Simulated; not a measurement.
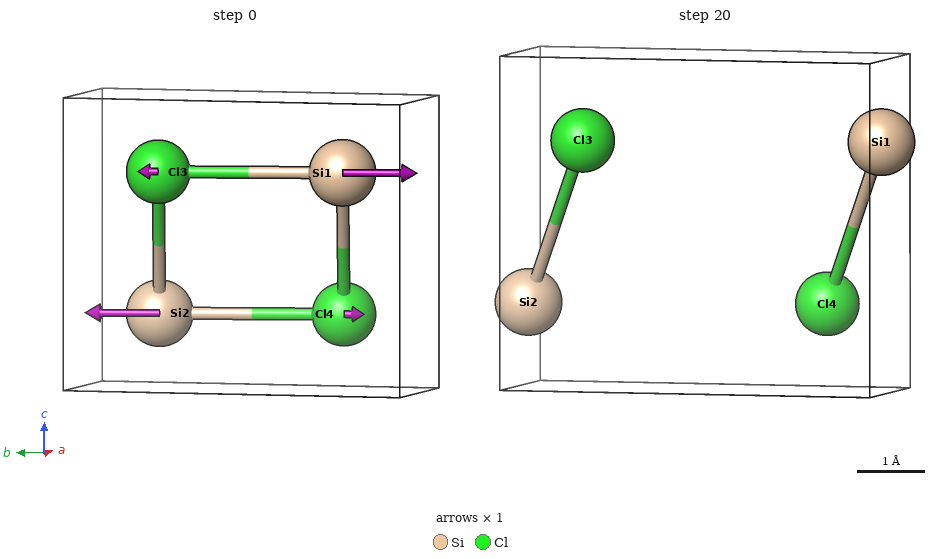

The structure of solid SiCl (a generated structure, set up in Cmcm) before (left) and after (right) a relaxation, at one scale. The purple arrows give the displacements (the part carried along by the change of the cell is left out), at their true length.

The picture is a ball-and-stick view of the cell of the calculation, seen from a free direction.

The calculation used DFT, PAW plane waves, PBE.

Input
```yaml
crystal:
  lattice:
    - [3.823763, 0.0, 0.0]
    - [1.911881, -5.390988, 0.0]
    - [0.0, 0.0, -4.382056]
  atoms:
    - { symbol: Si, position: [0.392, 0.216, 0.75] }
    - { symbol: Si, position: [0.608, 0.784, 0.25] }
    - { symbol: Cl, position: [0.1333, 0.7334, 0.75] }
    - { symbol: Cl, position: [0.8667, 0.2666, 0.25] }
  symmetry: { tolerance: 0.0003 }
kpoints:
  mp_grid: { grid: [5, 5, 4], shift: [0, 0, 0] }
magnetization:
  spin_polarized: false
scf:
  occupations: { method: fermi_dirac }
hamiltonian:
  pseudopotentials: { kind: paw }
  xc: pbe
basis:
  ecutwfc: 420
output:
  forces: true
  stress: true
  eigenvalues: true
relax:
  max_steps: 40
  cell: {}
```

Command:
```bash
dft run input.yaml --threads 1 --pin off --max-ram 2560MiB --backend cpu --events-out ev --progress --plain --runs-dir out
```

> Describe what moved and what it gained.

The energy falls by 559 meV per atom in 17 accepted moves (20 points after the start). The largest force component goes from 0.57 to 0.00063 eV/Å. Pressure: −2.61 GPa at the start and 0.00 GPa at the end. The line search rejected the trial step at point 13 of the run, counted from 0. The SCF was repeated twice at an unchanged geometry on a basis and grid sized afresh for the cell, which shifted the energy by 1.8 meV per atom at most. The largest moves relative to the cell, 1.15 Å, are those of Si1 and Si2. Si2 goes along [−1 2 0]. By element the largest moves are Si 1.15 Å, Cl 0.32 Å. The drawn cell changes as follows: a 3.824 → 3.927 Å (+2.7 %), b 5.720 → 6.221 Å (+8.8 %), c 4.382 → 5.000 Å (+14.1 %), γ 70.5° → 71.6°; the volume changes by +28.3 %. Some distances before and after: Si1–Cl3 2.789 → 4.522 Å, Si1–Cl3 (another image) 3.229 → 2.400 Å, Si1–Si2 3.198 → 2.513 Å, Si1–Cl4 2.921 → 3.371 Å. The space group stays Cmcm (No. 63). The run took about 29 core-seconds on a shared host.
